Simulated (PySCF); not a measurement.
```xyz
17
charge 0, multiplicity 1
C     2.3161    0.5709    0.1554
N     1.3397    0.1574    0.7523
C     0.6541   -0.9784    0.2204
C    -0.4618   -0.7141   -0.7917
C    -0.8205    0.7149   -0.9327
C    -1.3049    1.1660    0.1920
C    -1.2790    0.1334    1.3164
C    -0.7594   -1.1028    0.6151
H     2.7830    1.5105    0.5196
H     2.7229    0.1405   -0.7435
H     1.1653   -1.9101    0.2625
H    -0.7030   -1.3413   -1.6289
H    -0.7686    1.3082   -1.7917
H    -1.6227    2.1414    0.3980
H    -0.5494    0.4338    2.0919
H    -2.2519    0.0343    1.7708
H    -1.2635   -1.9312    1.0719
```

Geometry: a frame of a GFN2-xTB molecular-dynamics simulation, not a minimum.

Work out the structure from the coordinates.

The molecule is C₇H₉N. As SMILES it reads `C=N[C@@H]1[C@@H]2C=CC[C@@H]21`. Independent rings (smallest set): 1 of 3 members, 1 of 5 members. Among its groups: alkene, imine. Coordination, clear cases only: 3 C trigonal planar; 1 N bent; 1 C tetrahedral.

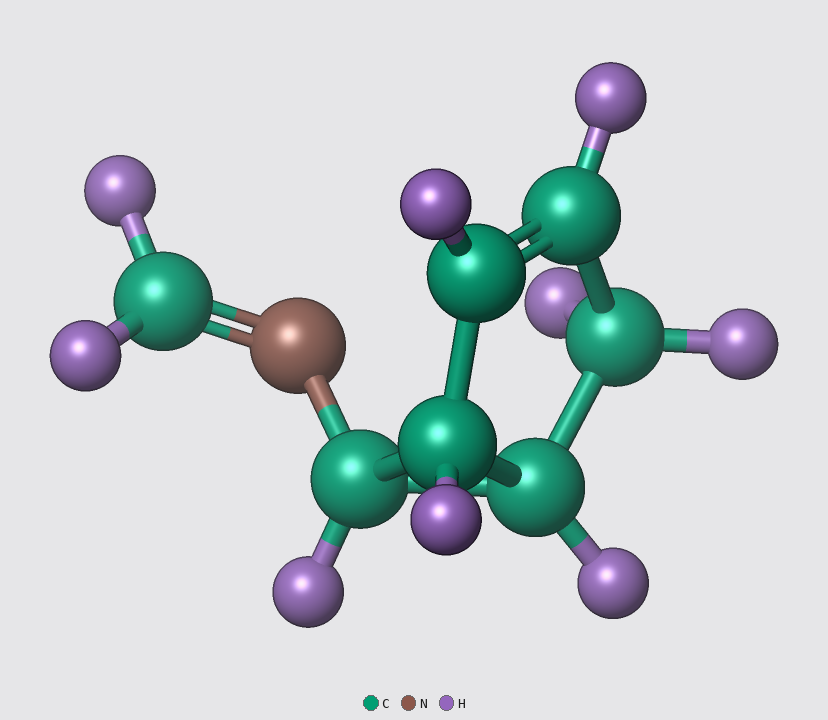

The PBE0/pcSseg-1 NMR shielding run behind this (17 atoms in its input) needed 68 s on one thread (processor not recorded).
